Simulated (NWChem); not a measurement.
# Single-point calculation, with input and output: SiH2O2

System: SiH2O2.
Method: HF/cc-pVDZ, RHF (NWChem 7.3.0).

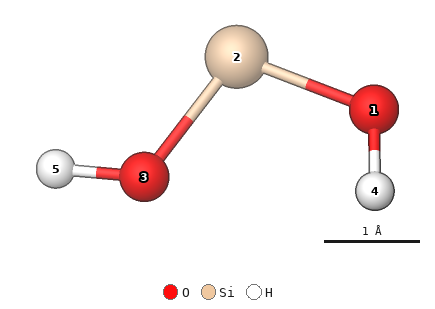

Figure 1. The structure as given in the input (ball-and-stick view, seen at a tilt; atoms are numbered from 1 in the order of the input). Bond lengths as drawn: H–O 0.96 Å and O–Si 1.64 to 1.66 Å.

**Input**
```
START h2o2si
memory 2200 mb
charge 0

GEOMETRY units angstroms noautosym nocenter noautoz
  O    -3.700530   -0.333020   -1.100050
  Si   -4.182800    1.227530   -1.268180
  O    -5.785320    1.061600   -0.857000
  H    -4.363800   -0.976310   -0.826190
  H    -6.311270    1.864520   -0.877400
END

BASIS spherical bse
  O library cc-pVDZ
  Si library cc-pVDZ
  H library cc-pVDZ
END

SCF
  thresh 1e-08
  maxiter 80
  noprint "final vectors analysis"
END

TASK scf energy
```

Machine: 1 thread of Intel Xeon (Sapphire Rapids), 16 GiB of memory available, shared host.

Launch command:
```bash
nwchem h2o2si.nw > h2o2si.out
```

**Output**
```
Northwest Computational Chemistry Package (NWChem) 7.3.0
             --------------------------------------------------------

           Job information
           ---------------

    nwchem branch   = 7.3.0
    use scalapack   = T
    input           = h2o2si.nw
    prefix          = h2o2si.
    data base       = ./h2o2si.db
    status          = startup
    nproc           =        1

           Memory information
           ------------------

    heap     =     72089598 doubles =      550.0 Mbytes
    stack    =     72089595 doubles =      550.0 Mbytes
    global   =    144179200 doubles =     1100.0 Mbytes (distinct from heap & stack)
    total    =    288358393 doubles =     2200.0 Mbytes
    verify   = yes
    hardfail = no

           Directory information
           ---------------------

  0 permanent = .
  0 scratch   = .

                                NWChem Input Module
                                -------------------

 Scaling coordinates for geometry "geometry" by  1.889725989
 (inverse scale =  0.529177249)

                             Geometry "geometry" -> ""
                             -------------------------

 Output coordinates in angstroms (scale by  1.889725989 to convert to a.u.)

  No.       Tag          Charge          X              Y              Z
 ---- ---------------- ---------- -------------- -------------- --------------
    1 O                    8.0000    -3.70053000    -0.33302000    -1.10005000
    2 Si                  14.0000    -4.18280000     1.22753000    -1.26818000
    3 O                    8.0000    -5.78532000     1.06160000    -0.85700000
    4 H                    1.0000    -4.36380000    -0.97631000    -0.82619000
    5 H                    1.0000    -6.31127000     1.86452000    -0.87740000

      Atomic Mass
      -----------

      O                 15.994910
      Si                27.976930
      H                  1.007825

 Effective nuclear repulsion energy (a.u.)     103.6462380020

            Nuclear Dipole moment (a.u.)
            ----------------------------
        X                 Y               Z
 ---------------- ---------------- ----------------
  -274.2390574695    45.1687408051   -66.3568021233

            XYZ format geometry
            -------------------
     5
 geometry
 O                    -3.70053000    -0.33302000    -1.10005000
 Si                   -4.18280000     1.22753000    -1.26818000
 O                    -5.78532000     1.06160000    -0.85700000
 H                    -4.36380000    -0.97631000    -0.82619000
 H                    -6.31127000     1.86452000    -0.87740000

 ==============================================================================
                                internuclear distances
 ------------------------------------------------------------------------------
       center one      |      center two      | atomic units |  angstroms
 ------------------------------------------------------------------------------
    2 Si               |   1 O                |     3.10293  |     1.64200
    3 O                |   2 Si               |     3.14210  |     1.66273
    4 H                |   1 O                |     1.82116  |     0.96372
    5 H                |   3 O                |     1.81426  |     0.96006
 ------------------------------------------------------------------------------
                         number of included internuclear distances:          4
 ==============================================================================

 ==============================================================================
                                 internuclear angles
 ------------------------------------------------------------------------------
        center 1       |       center 2       |       center 3       |  degrees
 ------------------------------------------------------------------------------
    2 Si               |   1 O                |   4 H                |   117.47
    1 O                |   2 Si               |   3 O                |    99.38
    2 Si               |   3 O                |   5 H                |   116.06
 ------------------------------------------------------------------------------
                            number of included internuclear angles:          3
 ==============================================================================

                      Basis "ao basis" -> "" (spherical)
                      -----
  [basis functions not shown]

 Summary of "ao basis" -> "" (spherical)
 ------------------------------------------------------------------------------
       Tag                 Description            Shells   Functions and Types
 ---------------- ------------------------------  ------  ---------------------
 O                          cc-pVDZ                  6       14   3s2p1d
 Si                         cc-pVDZ                  8       18   4s3p1d
 H                          cc-pVDZ                  3        5   2s1p

                                 NWChem SCF Module
                                 -----------------

  ao basis        = "ao basis"
  functions       =    56
  atoms           =     5
  closed shells   =    16
  open shells     =     0
  charge          =   0.00
  wavefunction    = RHF
  input vectors   = atomic
  output vectors  = ./h2o2si.movecs
  use symmetry    = F
  symmetry adapt  = F

 Summary of "ao basis" -> "ao basis" (spherical)
 ------------------------------------------------------------------------------
       Tag                 Description            Shells   Functions and Types
 ---------------- ------------------------------  ------  ---------------------
 O                          cc-pVDZ                  6       14   3s2p1d
 Si                         cc-pVDZ                  8       18   4s3p1d
 H                          cc-pVDZ                  3        5   2s1p

 Forming initial guess at       0.0s

      Superposition of Atomic Density Guess
      -------------------------------------

 Sum of atomic energies:        -439.36116813

      Non-variational initial energy
      ------------------------------

 Total energy =    -440.020157
 1-e energy   =    -813.514159
 2-e energy   =     269.847764
 HOMO         =      -0.277172
 LUMO         =      -0.008163

 Starting SCF solution at       0.5s

 ----------------------------------------------
         Quadratically convergent ROHF

 Convergence threshold     :          1.000E-08
 Maximum no. of iterations :           80
 Final Fock-matrix accuracy:          1.000E-10
 ----------------------------------------------

              iter       energy          gnorm     gmax       time
             ----- ------------------- --------- --------- --------
                 1     -439.8055957208  1.20D+00  3.31D-01      1.1
                 2     -439.8768792506  2.54D-01  6.28D-02      2.4
                 3     -439.8835266777  2.07D-02  4.95D-03      4.2
                 4     -439.8835807324  1.17D-04  3.02D-05      7.0
                 5     -439.8835807344  5.38D-09  1.18D-09     12.4

       Final RHF  results
       ------------------

         Total SCF energy =   -439.883580734399
      One-electron energy =   -815.859400050686
      Two-electron energy =    272.329581314252
 Nuclear repulsion energy =    103.646238002035

        Time for solution =     11.9s

             Final eigenvalues
             -----------------

              1
    1  -68.8231
    2  -20.5672
    3  -20.5624
    4   -6.1645
    5   -4.2679
    6   -4.2667
    7   -4.2658
    8   -1.3618
    9   -1.3293
   10   -0.7545
   11   -0.7048
   12   -0.5858
   13   -0.5472
   14   -0.5453
   15   -0.5015
   16   -0.3524
   17    0.0858
   18    0.1619
   19    0.1908
   20    0.2464
   21    0.2602
   22    0.4352
   23    0.4754
   24    0.5490
   25    0.5548
   26    0.6198

 center of mass
 --------------
 x =  -8.52160317 y =   1.42962549 z =  -2.08842131

 moments of inertia (a.u.)
 ------------------
         117.152468293332          65.296984023696          24.499713166012
          65.296984023696         159.418219481491           4.496465752956
          24.499713166012           4.496465752956         263.288802545254

  Mulliken analysis of the total density
  --------------------------------------

    Atom       Charge   Shell Charges
 -----------   ------   -------------------------------------------------------
    1 O    8     8.50   2.00  0.82  0.89  2.85  1.93  0.01
    2 Si  14    13.37   2.00  2.01  0.85  0.80  6.00  0.94  0.44  0.33
    3 O    8     8.51   2.00  0.82  0.90  2.84  1.94  0.01
    4 H    1     0.81   0.66  0.07  0.08
    5 H    1     0.81   0.67  0.06  0.08

       Multipole analysis of the density wrt the origin
       ------------------------------------------------

     L   x y z        total         open         nuclear
     -   - - -        -----         ----         -------
     0   0 0 0     -0.000000      0.000000     32.000000

     1   1 0 0     -0.698059      0.000000   -274.239057
     1   0 1 0      0.227052      0.000000     45.168741
     1   0 0 1      0.124519      0.000000    -66.356802

     2   2 0 0     -7.143456      0.000000   2432.348677
     2   1 1 0     -4.199052      0.000000   -423.760361
     2   1 0 1      1.105667      0.000000    555.788810
     2   0 2 0    -15.664513      0.000000    126.517130
     2   0 1 1     -0.122556      0.000000    -96.315671
     2   0 0 2    -17.744504      0.000000    141.145674

 Task  times  cpu:       12.4s     wall:       12.4s
 Total times  cpu:       12.4s     wall:       12.4s
```

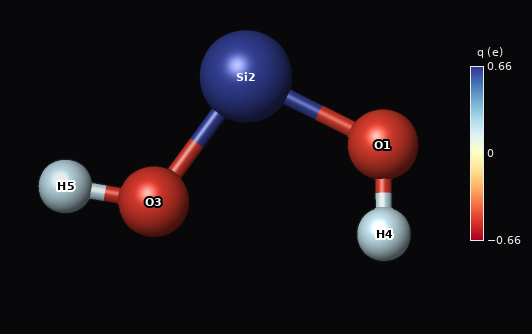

Figure 2. Mulliken charges, as the colour of each atom (ball-and-stick view, seen on its broad side; atoms are numbered from 1 in the order of the input). By element: O −0.51 to −0.50, Si +0.63 and H +0.19 e.

**Key numbers**

- outcome: converged
- total energy: −439.883581 hartree
- basis functions: 56
- dipole moment: 1.89 D
- wall time: 13 s
- peak memory: 0.094 GiB
